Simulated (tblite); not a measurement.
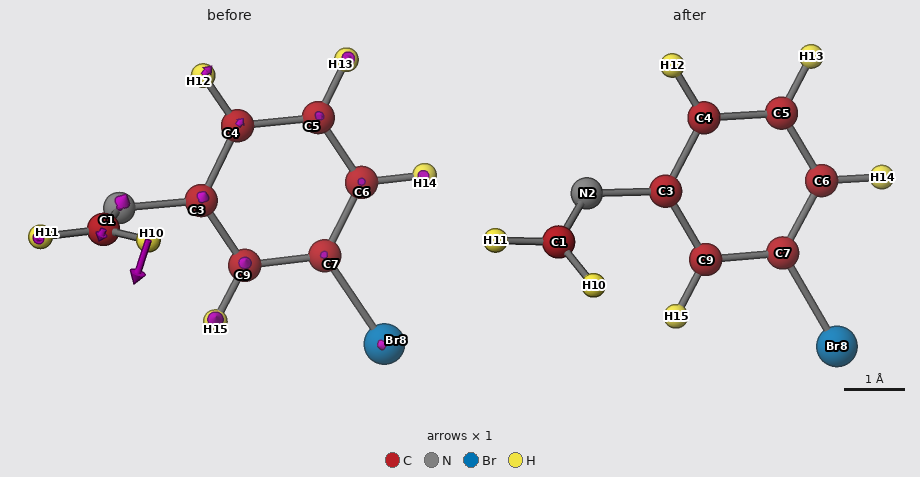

The structure of C7H6BrN before (left) and after (right) a relaxation, at one scale. The purple arrows give the displacements, at their true length.

A ball-and-stick model, seen at a tilt.

Computed with GFN2-xTB geometry optimisation, gas phase in tblite 0.8.0. 

Summarise the run.

The atom that moves furthest after the best rigid fit is H10 (0.86 Å). Largest moves by element: H 0.86 Å, N 0.40 Å, C 0.27 Å, Br 0.19 Å. Near-neighbour distances that change, for instance: C1–N2 1.289 → 1.254 Å, N2–C3 1.415 → 1.381 Å, C1–H11 1.112 → 1.081 Å, C4–C5 1.397 → 1.380 Å. Bond angles that change, for instance: C1–N2–C3 114.9° → 124.1°. Among other motions, torsion angles change about N2–C3 by about 40°. The energy falls by 19.6 kJ/mol in 88 geometry steps. Cost: 0.65 s on 1 thread of Arm Neoverse V1 (shared host).
